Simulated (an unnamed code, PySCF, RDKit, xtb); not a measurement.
# Which structure has the formula BSiN2H5?, part 2 of 2

Task: start from the formula BSiN2H5, draw up candidate structures, narrow them down in stages, and characterise the one that lies lowest at 298.15 K.

xtb, the unnamed code and PySCF; isolated molecules. Earlier steps stand in the parts before.

**11. Putting it together**

Energies in kcal/mol from c795a; G adds the thermal terms to the CCSD(T)/def2-TZVP energy. The columns left of the relaxed level are at the tight-binding geometries.

```
label                  SMILES     spin  GFN2-xTB  HF/STO-3G  r2SCAN-D4/def2-SVP  PBE0-D3(BJ)/def2-SVP  HF/def2-TZVP  MP2/def2-TZVP  CCSD(T)/def2-TZVP     G  share at equilibrium     T1
c795a  [BH]1[NH][SiH2][NH]1 ‡  singlet       0.0        0.0                 0.0                   0.0           0.0            0.0                0.0   0.0               100.0 %  0.012
 c496              B=N[SiH2]N  singlet       6.3       26.2                17.5                  22.3          15.3           16.2               16.3  13.8               < 0.1 %  0.014
c912a    [NH2][BH][NH][SiH] ‡  singlet      29.7       23.0                20.6                  21.3          24.4           27.7               23.5  24.0               < 0.1 %  0.014
```

‡ marks the bonded skeleton alone, with all bonds drawn single: no Lewis structure was assigned that passes a check against the bond lengths.

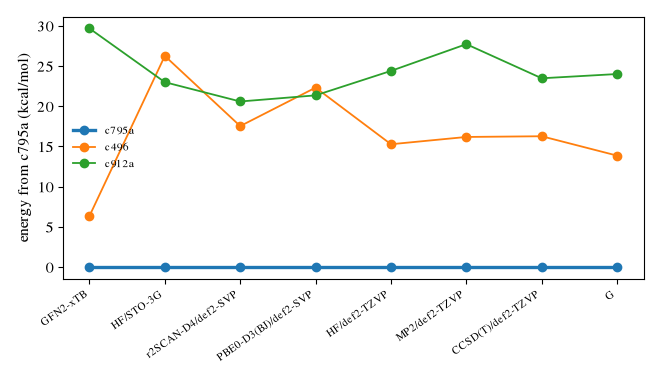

The finalists at each level, measured from c795a.

Lowest found: c795a, `[BH]1[NH][SiH2][NH]1` ‡, a singlet of point group C2v. Bond lengths: B1–N2 1.441 Å, B1–N3 1.441 Å, N2–Si4 1.745 Å, N3–Si4 1.745 Å, B1–H5 1.208 Å, N2–H6 1.006 Å, Si4–H7 1.494 Å, Si4–H8 1.494 Å, N3–H9 1.006 Å. Some angles: B1–N2–Si4 88.4°, N2–B1–N3 102.8°, B1–N3–Si4 88.4°, N2–Si4–N3 80.4°, B1–N2–H6 131.3°, Si4–N2–H6 140.3°, N2–B1–H5 128.6°, N3–B1–H5 128.6°, B1–N3–H9 131.3°, Si4–N3–H9 140.3°.

```xyz
9

B    -0.8886   -1.3384    0.8953
N    -0.5814   -0.0291    0.3783
N    -0.1974   -2.2129   -0.0177
Si    0.3512   -0.7984   -0.8803
H    -1.5594   -1.6306    1.8562
H    -0.8487    0.8882    0.6919
H    -0.1431   -0.6313   -2.2807
H     1.8230   -0.5398   -0.8799
H    -0.1257   -3.2153   -0.0511
```

‡ marks the bonded skeleton alone, with all bonds drawn single: no Lewis structure was assigned that passes a check against the bond lengths.

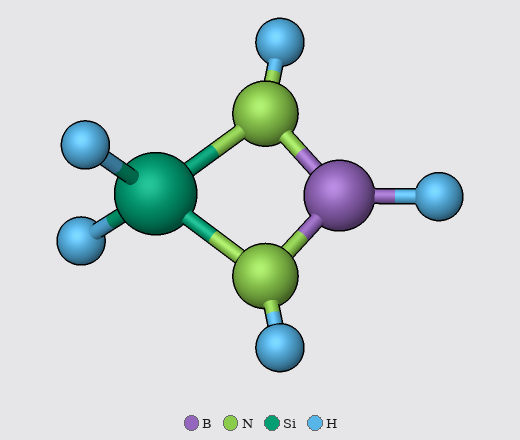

The lowest structure found, seen from a chosen angle (boron purple, nitrogen green, silicon teal, hydrogen blue).

**12. Density, orbitals and dipole (PBE0/def2-TZVPD)**

Input file input.yaml:

```yaml
crystal:
  periodic: [false, false, false]
  atoms:
    - {symbol: B, position_ang: [-0.888570, -1.338394, 0.895273]}
    - {symbol: N, position_ang: [-0.581414, -0.029083, 0.378297]}
    - {symbol: N, position_ang: [-0.197427, -2.212887, -0.017686]}
    - {symbol: Si, position_ang: [0.351170, -0.798449, -0.880289]}
    - {symbol: H, position_ang: [-1.559428, -1.630600, 1.856224]}
    - {symbol: H, position_ang: [-0.848738, 0.888179, 0.691916]}
    - {symbol: H, position_ang: [-0.143089, -0.631314, -2.280664]}
    - {symbol: H, position_ang: [1.823037, -0.539825, -0.879902]}
    - {symbol: H, position_ang: [-0.125674, -3.215348, -0.051087]}
basis:
  gaussian:
    orbitals: def2-TZVPD
hamiltonian:
  xc: {name: PBE0}
output: {forces: true, orbitals: {seedname: orbitals}}
```

Run with:

```
$ dft run input.yaml --threads 2 --pin off --max-ram 4350MiB --events-out events.jsonl --progress --plain --runs-dir runs
```

Log (excerpt; [...] marks lines left out):

```text
Warning: RAYON_NUM_THREADS=2 ignored (pool sized by the plan → 2); use --threads N
Functional definition: PBE0
  name "PBE0"
[...]
1074 factors; their error is unknown
[...]
mean field -11611.83450973 eV, -426.7270474484 hartree, gradient 1.2e-5 eV, S^2 0.000000; 0 other end points of the search recorded, 0 dependent functions left out
[...]
reference -11611.83454730 eV, -426.7270488292 hartree; 19, 19 occupied and 180, 180 virtual orbitals, 1074 factors
[...]
Atom 4 at    -1.559428    -1.630600     1.856224 Å, force     0.169097     0.073665    -0.242289 eV/Å
Atom 5 at    -0.848738     0.888179     0.691916 Å, force     0.086526    -0.258636    -0.103803 eV/Å
Atom 6 at    -0.143089    -0.631314    -2.280664 Å, force     0.024257    -0.021085     0.138848 eV/Å
Atom 7 at     1.823037    -0.539825    -0.879902 Å, force    -0.137696    -0.028323     0.023561 eV/Å
Atom 8 at    -0.125674    -3.215348    -0.051087 Å, force    -0.010843     0.291661    -0.004506 eV/Å
Dipole moment:     0.060085     0.026161    -0.086006 e Å
```

Wall time 4.5 s (2 threads of AMD EPYC 7B13 (Zen 3), shared host).

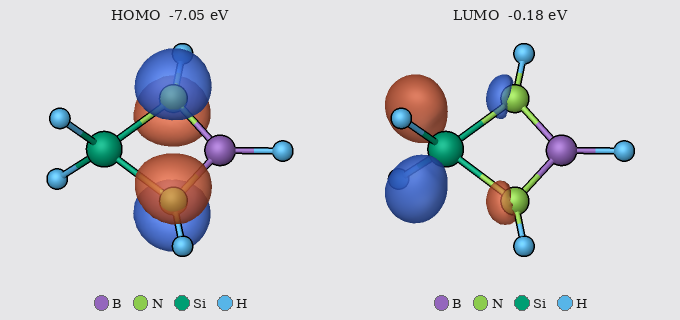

Frontier orbitals of this run, surfaces at ±0.2 Å^-3/2.

**13. Frequencies after a tight-binding relaxation (GFN2-xTB)**

Input file start.xyz:

```xyz
9
c795a
B     -0.888570    -1.338394     0.895273
N     -0.581414    -0.029083     0.378297
N     -0.197427    -2.212887    -0.017686
Si     0.351170    -0.798449    -0.880289
H     -1.559428    -1.630600     1.856224
H     -0.848738     0.888179     0.691916
H     -0.143089    -0.631314    -2.280664
H      1.823037    -0.539825    -0.879902
H     -0.125674    -3.215348    -0.051087
```

Run with:

```
$ xtb start.xyz --gfn 2 --ohess tight
```

Log (excerpt; [...] marks lines left out):

```text
[...]
         ::                     SUMMARY                     ::
         :::::::::::::::::::::::::::::::::::::::::::::::::::::
         :: total energy             -11.419712769436 Eh    ::
         :: gradient norm              0.000081702020 Eh/a0 ::
         :: HOMO-LUMO gap              4.272396215022 eV    ::
         ::.................................................::
         :: SCC energy               -11.550496534404 Eh    ::
         :: -> isotropic ES            0.059913166966 Eh    ::
         :: -> anisotropic ES          0.008897063349 Eh    ::
         :: -> anisotropic XC          0.003090298886 Eh    ::
         :: -> dispersion             -0.004851257334 Eh    ::
         :: repulsion energy           0.130783764968 Eh    ::
         :: add. restraining           0.000000000000 Eh    ::
         :: total charge              -0.000000000000 e     ::
         :::::::::::::::::::::::::::::::::::::::::::::::::::::
[...]
          | TOTAL ENERGY              -11.419712769437 Eh   |
          | TOTAL ENTHALPY            -11.354163888540 Eh   |
          | TOTAL FREE ENERGY         -11.386953180090 Eh   |
          | GRADIENT NORM               0.000081711415 Eh/α |
[...]
```

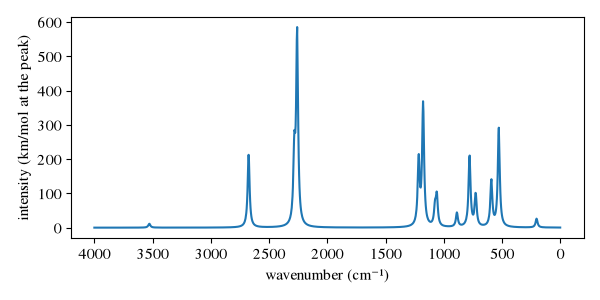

Harmonic infrared spectrum, unscaled, lines broadened by 10 cm⁻¹.

**14. Electronic excitations (TD-CAM-B3LYP/def2-SVPD)**

An in-house driver calls PySCF's response routines at TD-CAM-B3LYP/def2-SVPD; it has no typed input.

Log:

```text
coarse grid: 7936 points
cycle   1  E = -426.5857635704  dE =  5.054e-01  |g| = 5.325e-01  |ddm| = 4.229e+00
cycle   2  E = -426.5702655276  dE =  1.550e-02  |g| = 6.112e-01  |ddm| = 1.126e+00
cycle   3  E = -426.6515950340  dE = -8.133e-02  |g| = 3.128e-02  |ddm| = 5.579e-01
cycle   4  E = -426.6518782552  dE = -2.832e-04  |g| = 1.059e-02  |ddm| = 7.189e-02
cycle   5  E = -426.6519085011  dE = -3.025e-05  |g| = 1.896e-03  |ddm| = 2.399e-02
cycle   6  E = -426.6519097430  dE = -1.242e-06  |g| = 3.283e-04  |ddm| = 4.922e-03
final grid: 71984 points
cycle   7  E = -426.7046890171  dE = -1.180e-05  |g| = 3.671e-03  |ddm| = 3.575e-02
cycle   8  E = -426.7046879274  dE =  1.090e-06  |g| = 4.447e-03  |ddm| = 7.627e-03
cycle   9  E = -426.7046920476  dE = -4.120e-06  |g| = 1.056e-04  |ddm| = 3.799e-03
cycle  10  E = -426.7046920523  dE = -4.635e-09  |g| = 5.596e-05  |ddm| = 3.959e-04
cycle  11  E = -426.7046920533  dE = -1.032e-09  |g| = 1.121e-05  |ddm| = 1.322e-04
cycle  12  E = -426.7046920533  dE = -3.683e-11  |g| = 6.313e-06  |ddm| = 2.997e-05
converged SCF energy = -426.7046920533

Static polarisability (au): isotropic 51.878, principal 44.079 50.721 60.833

Singlet excitations
state   eV       nm        f      main configurations
  1   5.9676    207.8   0.01706   H->L 0.97
  2   6.5670    188.8   0.00000   H->L+1 0.88
  3   6.7956    182.4   0.02599   H->L+3 0.93
  4   7.2150    171.8   0.00000   H-1->L 0.89
  5   7.4968    165.4   0.00000   H->L+2 0.91
  6   7.7050    160.9   0.00000   H->L+4 0.83
  7   7.8565    157.8   0.01059   H->L+5 0.66, H-1->L+1 0.27
  8   7.8888    157.2   0.01457   H-2->L 0.92

Triplet excitations (Tamm-Dancoff, eV): 5.7286 5.9681 6.3770
```

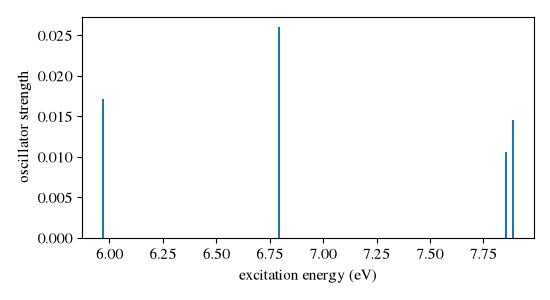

Vertical excitations as sticks.

The roots found:

```
excited state  energy (eV)  strength
            1        5.968    0.0171
            2        6.567    0.0000
            3        6.796    0.0260
            4        7.215    0.0000
            5        7.497    0.0000
            6        7.705    0.0000
            7        7.856    0.0106
            8        7.889    0.0146
```

**15. NMR shieldings (GIAO PBE0/pcSseg-1)**

An in-house driver calls PySCF's response routines at GIAO PBE0/pcSseg-1; it has no typed input.

Log:

```text
coarse grid: 7936 points
cycle   1  E = -426.5498990472  dE =  4.605e-01  |g| = 5.465e-01  |ddm| = 2.668e+00
cycle   2  E = -426.4928202973  dE =  5.708e-02  |g| = 7.493e-01  |ddm| = 1.005e+00
cycle   3  E = -426.6152422749  dE = -1.224e-01  |g| = 3.735e-02  |ddm| = 6.250e-01
cycle   4  E = -426.6155079026  dE = -2.656e-04  |g| = 1.592e-02  |ddm| = 3.971e-02
cycle   5  E = -426.6155699384  dE = -6.204e-05  |g| = 2.354e-03  |ddm| = 1.563e-02
cycle   6  E = -426.6155715487  dE = -1.610e-06  |g| = 2.606e-04  |ddm| = 3.238e-03
final grid: 71984 points
cycle   7  E = -426.6315279236  dE = -1.301e-05  |g| = 7.039e-03  |ddm| = 1.314e-02
cycle   8  E = -426.6315180780  dE =  9.846e-06  |g| = 9.878e-03  |ddm| = 1.208e-02
cycle   9  E = -426.6315384521  dE = -2.037e-05  |g| = 3.457e-04  |ddm| = 6.953e-03
cycle  10  E = -426.6315384781  dE = -2.598e-08  |g| = 1.142e-04  |ddm| = 3.649e-04
cycle  11  E = -426.6315384814  dE = -3.309e-09  |g| = 1.661e-05  |ddm| = 1.159e-04
cycle  12  E = -426.6315384815  dE = -4.820e-11  |g| = 5.222e-06  |ddm| = 1.796e-05
converged SCF energy = -426.6315384815

GIAO shielding tensors (ppm)
atom      isotropic    diamagn.    paramagn.     s11        s22        s33       span
  0 B       68.221     198.076    -129.855     43.682     65.478     95.502     51.820
  1 N      195.663     319.808    -124.145    118.348    224.045    244.596    126.248
  2 N      195.663     323.362    -127.699    118.346    224.046    244.598    126.252
  3 Si     360.333     878.548    -518.215    318.942    342.978    419.081    100.139
  4 H       26.197      28.487      -2.289     24.467     24.742     29.383      4.916
  5 H       28.860      32.568      -3.708     24.083     24.922     37.574     13.491
  6 H       25.467      28.260      -2.793     23.206     23.323     29.872      6.666
  7 H       25.467      28.653      -3.186     23.207     23.323     29.871      6.665
  8 H       28.860      31.120      -2.260     24.083     24.922     37.574     13.491
```

Isotropic shieldings (absolute, not shifts):

```
atoms  shielding (ppm)
   B1             68.2
   N2            195.7
   N3            195.7
  Si4            360.3
   H5            26.20
   H6            28.86
   H7            25.47
   H8            25.47
   H9            28.86
```

**16. The cation at the same geometry (PBE0/def2-TZVPD)**

Changes to input.yaml since step 12:

```diff
@@ -4,3 +4,3 @@
     - {symbol: B, position_ang: [-0.888570, -1.338394, 0.895273]}
-    - {symbol: N, position_ang: [-0.581414, -0.029083, 0.378297]}
+    - {symbol: "N", position_ang: [-0.581414, -0.029083, 0.378297]}
     - {symbol: N, position_ang: [-0.197427, -2.212887, -0.017686]}
@@ -13,6 +13,5 @@
 basis:
-  gaussian:
-    orbitals: def2-TZVPD
-hamiltonian:
-  xc: {name: PBE0}
-output: {forces: true, orbitals: {seedname: orbitals}}
+  gaussian: {orbitals: def2-TZVPD}
+total_charge: 1
+magnetization: {spin_polarized: true, initial_magnetization: 1}
+hamiltonian: {xc: pbe0}
```

Run with:

```
$ dft run input.yaml --threads 2 --pin off --max-ram 4350MiB --events-out events.jsonl --progress --plain --runs-dir runs
```

Log (excerpt; [...] marks lines left out):

```text
Warning: RAYON_NUM_THREADS=2 ignored (pool sized by the plan → 2); use --threads N
[... 2 set-up lines as earlier in the session ...]
[...]
1074 factors; their error is unknown
[...]
mean field -11602.68290204 eV, -426.3907320690 hartree, gradient 4.9e-5 eV, S^2 0.775202; 2 other end points of the search recorded, 0 dependent functions left out
reference -11602.68293515 eV, -426.3907332858 hartree; 19, 18 occupied and 180, 181 virtual orbitals, 1074 factors
Total energy: -11602.68293515 eV, -426.3907332858 hartree
```

It took 6.9 s on 2 threads of AMD EPYC 7B13 (Zen 3), shared host; peak memory 0.53 GiB.

Difference from the parent: 9.15 eV.

**17. The anion at the same geometry (PBE0/def2-TZVPD)**

Input file input.yaml:

```yaml
crystal:
  periodic: [false, false, false]
  atoms:
    - symbol: B
      position_ang: [-0.888570, -1.338394, 0.895273]
    - symbol: N
      position_ang: [-0.581414, -0.029083, 0.378297]
    - symbol: "N"
      position_ang: [-0.197427, -2.212887, -0.017686]
    - symbol: Si
      position_ang: [0.351170, -0.798449, -0.880289]
    - symbol: H
      position_ang: [-1.559428, -1.630600, 1.856224]
    - symbol: H
      position_ang: [-0.848738, 0.888179, 0.691916]
    - symbol: H
      position_ang: [-0.143089, -0.631314, -2.280664]
    - symbol: H
      position_ang: [1.823037, -0.539825, -0.879902]
    - symbol: H
      position_ang: [-0.125674, -3.215348, -0.051087]
basis:
  gaussian:
    orbitals: def2-TZVPD
total_charge: -1
magnetization:
  spin_polarized: true
  initial_magnetization: 1
hamiltonian:
  xc: {name: PBE0}
scf:
  lower_state_search: "off"
```

Run with:

```
$ dft run input.yaml --threads 2 --pin off --max-ram 4350MiB --events-out events.jsonl --progress --plain --runs-dir runs
```

Log (excerpt; [...] marks lines left out):

```text
Warning: RAYON_NUM_THREADS=2 ignored (pool sized by the plan → 2); use --threads N
[... 2 set-up lines as earlier in the session ...]
[...]
1074 factors; their error is unknown
[...]
a density is far from that of the atoms, so the factors are made again for it
1398 factors; integrals over basis functions are off by at most 1.4e-3 eV
mean field -11610.85898915 eV, -426.6911977284 hartree, gradient 3.1e-6 eV, S^2 0.750085; 0 other end points of the search recorded, 0 dependent functions left out
reference -11610.85902162 eV, -426.6911989217 hartree; 20, 19 occupied and 179, 180 virtual orbitals, 1398 factors
Total energy: -11610.85902162 eV, -426.6911989217 hartree
Checks for a lower state left out: stability, starts, cluster_reference, orbital_swaps, neighbouring_geometries, increment
```

Wall time 19 s (2 threads of AMD EPYC 7B13 (Zen 3), shared host); peak memory 0.71 GiB.

Parent less the species with the added electron: -0.98 eV. The extra electron isn't bound at this geometry, so the number measures the basis, not the molecule.

**18. The triplet at the same geometry (PBE0/def2-TZVPD)**

Input file input.yaml:

```yaml
crystal:
  periodic: [false, false, false]
  atoms:
    - {symbol: B, position_ang: [-0.888570, -1.338394, 0.895273]}
    - {symbol: N, position_ang: [-0.581414, -0.029083, 0.378297]}
    - {symbol: N, position_ang: [-0.197427, -2.212887, -0.017686]}
    - {symbol: Si, position_ang: [0.351170, -0.798449, -0.880289]}
    - {symbol: H, position_ang: [-1.559428, -1.630600, 1.856224]}
    - {symbol: H, position_ang: [-0.848738, 0.888179, 0.691916]}
    - {symbol: H, position_ang: [-0.143089, -0.631314, -2.280664]}
    - {symbol: H, position_ang: [1.823037, -0.539825, -0.879902]}
    - {symbol: H, position_ang: [-0.125674, -3.215348, -0.051087]}
basis:
  gaussian:
    orbitals: def2-TZVPD
magnetization:
  spin_polarized: true
  initial_magnetization: 2
hamiltonian:
  xc: pbe0
```

Run with:

```
$ dft run input.yaml --threads 2 --pin off --max-ram 4350MiB --events-out events.jsonl --progress --plain --runs-dir runs
```

Log (excerpt; [...] marks lines left out):

```text
Warning: RAYON_NUM_THREADS=2 ignored (pool sized by the plan → 2); use --threads N
[... 2 set-up lines as earlier in the session ...]
[...]
1074 factors; their error is unknown
[...]
mean field -11606.50491403 eV, -426.5311884189 hartree, gradient 4.9e-6 eV, S^2 2.031461; 6 other end points of the search recorded, 0 dependent functions left out
reference -11606.50495505 eV, -426.5311899263 hartree; 20, 18 occupied and 179, 181 virtual orbitals, 1074 factors
Total energy: -11606.50495505 eV, -426.5311899263 hartree
```

Wall time 14 s (2 threads of AMD EPYC 7B13 (Zen 3), shared host); peak memory 0.59 GiB.

It lies 5.33 eV above the singlet.

**19. Stability of the closed-shell solution (PBE0/def2-SVP)**

Input file job.py:

```python
from pyscf import gto, dft

molecule = gto.M(
    atom='''
B       -0.888570      -1.338394       0.895273
N       -0.581414      -0.029083       0.378297
N       -0.197427      -2.212887      -0.017686
Si       0.351170      -0.798449      -0.880289
H       -1.559428      -1.630600       1.856224
H       -0.848738       0.888179       0.691916
H       -0.143089      -0.631314      -2.280664
H        1.823037      -0.539825      -0.879902
H       -0.125674      -3.215348      -0.051087
''',
    max_memory=3100,
    verbose=3,
    spin=0,
    basis='def2-svp',
)

myscf = dft.RKS(molecule)
myscf.xc = 'pbe0'
myscf = myscf.density_fit(auxbasis='def2-universal-jkfit')
myscf.max_cycle = 100
myscf.grids.level = 3
myscf.kernel()
if not myscf.converged:
    myscf = myscf.newton().run(myscf.mo_coeff, myscf.mo_occ)

energy = myscf.e_tot
print('Final energy', energy)
mo_i, mo_e, stable_i, stable_e = myscf.stability(internal=True, external=True, return_status=True)
print('stable: internal', stable_i, 'external', stable_e)
```

Run with:

```
$ OMP_NUM_THREADS=2 python job.py
```

Log:

```text
converged SCF energy = -426.464327961518
Final energy -426.4643279615179
<class 'pyscf.df.df_jk.DFRKS'> wavefunction is stable in the internal stability analysis
<class 'pyscf.df.df_jk.DFRKS'> wavefunction is stable in the real -> complex stability analysis
<class 'pyscf.df.df_jk.DFRKS'> wavefunction is stable in the RHF/RKS -> UHF/UKS stability analysis
stable: internal True external True
```

**20. What came out**

The summary covers parts 1 to 2.

| quantity | value |
| --- | --- |
| lowest structure found | [BH]1[NH][SiH2][NH]1 ‡, singlet, C2v |
| next finalist | B=N[SiH2]N, singlet, 13.8 kcal/mol higher in G |
| share at equilibrium, among the finalists | 100.0 % |
| funnel | 117 starts, 96 minima at GFN2-xTB, 14 screening runs, 3 relaxed, 3 ranked |
| harmonic wavenumbers, lowest and highest (PBE0-D3(BJ)/def2-SVP) | 205 and 3768 cm⁻¹ |
| rotational constants, same geometry | 0.3549, 0.2645, 0.16 cm⁻¹ |
| dipole moment (PBE0/def2-TZVPD) | 0.52 D |
| HOMO energy (PBE0/def2-TZVPD) | -7.05 eV |
| LUMO energy (PBE0/def2-TZVPD) | -0.18 eV |
| HOMO–LUMO gap (PBE0/def2-TZVPD) | 6.87 eV |
| lowest excitation (TD-CAM-B3LYP/def2-SVPD) | 5.97 eV (f = 0.017) |
| strongest of the states computed, same level | 6.80 eV (f = 0.026) |
| lowest triplet excitation, same level, Tamm-Dancoff | 5.73 eV |
| vertical ionisation energy | 9.15 eV |
| vertical electron affinity | -0.98 eV (unbound: the value depends on the basis) |
| vertical triplet less singlet | +5.33 eV |

**Reading.** The search ends on `[BH]1[NH][SiH2][NH]1` ‡. Among the finalists first place is clear (13.8 kcal/mol); structures outside the list aren't covered. GFN2-xTB, HF/STO-3G, r2SCAN-D4/def2-SVP, PBE0-D3(BJ)/def2-SVP, HF/def2-TZVP and MP2/def2-TZVP already put its bonding pattern lowest among the structures in one piece. Lowest found is not proven lowest: the search is finite, and each finalist counts with one conformer. Patterns outside the rules of the enumeration were met only by chance.

‡ marks the bonded skeleton alone, with all bonds drawn single: no Lewis structure was assigned that passes a check against the bond lengths.
